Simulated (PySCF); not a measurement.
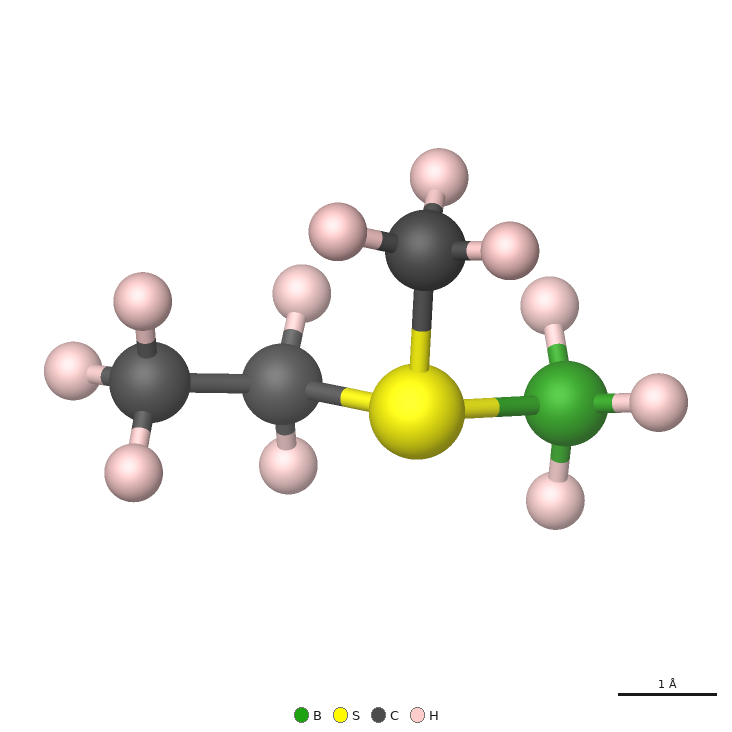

Every bond is drawn as one stick, whatever its order.

Computed geometry: GFN2-xTB optimisation. No frequency run is at hand to confirm it as a minimum.

What does the picture show?

The molecule is C₃H₁₁BS. As SMILES it reads `[BH3-][S@@+](C)CC`. It has no ring. Among its groups: B–H bond. This geometry has C1 symmetry. Coordination: 1 B tetrahedral; 1 S trigonal pyramidal; 3 C tetrahedral.

The parts below concern this one geometry. Atoms keep their numbers from picture to picture.

Dipole moment

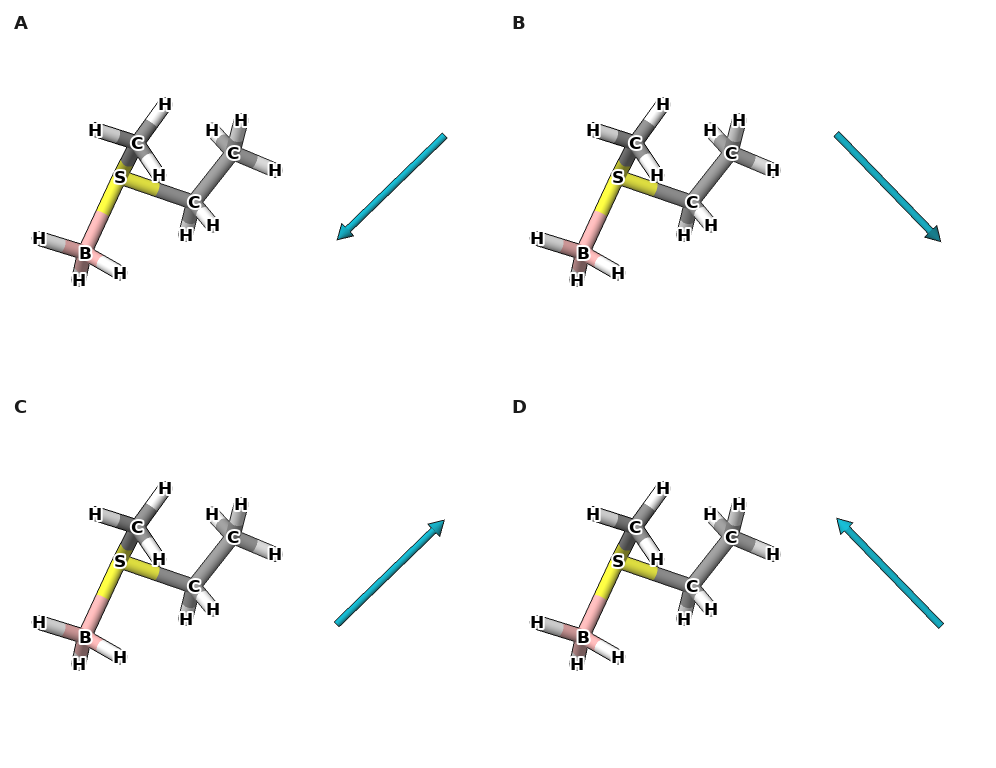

The same molecule four times, each with an arrow. No frequency run is at hand to confirm it as a minimum. Method: B3LYP/pcJ-1, gas phase (PySCF 2.14.0).

**Which arrow points along the dipole moment, from the negative to the positive end?**

C. The dipole moment is 4.99 D.

Spin–spin coupling

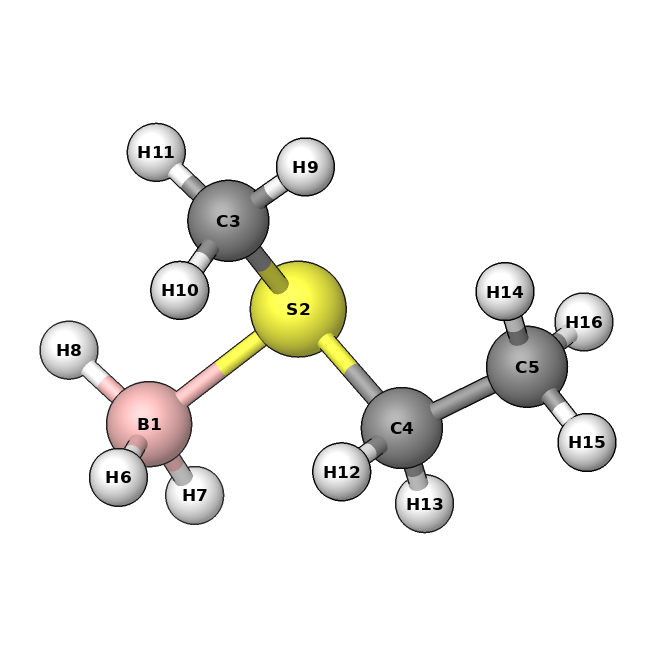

No frequency run is at hand to confirm it as a minimum. Properties computed with B3LYP/pcJ-1 indirect spin-spin coupling, non-relativistic, gas phase (PySCF 2.14.0). Isotopes: 11B, 13C, 1H, 33S.

Give the spin–spin coupling constants of these pairs, with the number of bonds between them: B1/H8, B1/H6, B1/H7, B1/C5, B1/H10.

| pair | bonds apart | J (Hz) |
| --- | --- | --- |
| B1, H8 | 1 | 114.1 |
| B1, H6 | 1 | 117.2 |
| B1, H7 | 1 | 113.8 |
| B1, C5 | 3 | 1.0 |
| B1, H10 | 3 | 1.6 |

Quadrupole coupling

No frequency run is at hand to confirm it as a minimum. Electric field gradients from the ground-state density, B3LYP/pcJ-1 (PySCF 2.14.0), non-relativistic apart from any core potentials.

Give the largest field-gradient component, the quadrupole coupling constant and the asymmetry for 11B at B1 (Q = 40.59 mb), 33S at S2 (Q = −67.81 mb), 2H at H6 (Q = 2.86 mb), 2H at H7 (Q = 2.86 mb), 2H at H8 (Q = 2.86 mb), 2H at H9 (Q = 2.86 mb).

```tsv
atom	V_zz (a.u.)	e²qQ/h (MHz)	η
B1	0.303	2.89	0.00
S2	−2.238	35.7	0.65
H6	0.221	0.149	0.12
H7	0.225	0.151	0.10
H8	0.226	0.152	0.10
H9	0.304	0.204	0.05
```

The geometry is semi-empirical. Around B such bond lengths and angles can be off by a tenth of an ångström or more and by several degrees, and values that hang on the shape move with them.

Run time: the B3LYP/pcJ-1 indirect spin-spin coupling run behind this (16 atoms in its input) took 60 s on one thread (processor not recorded).
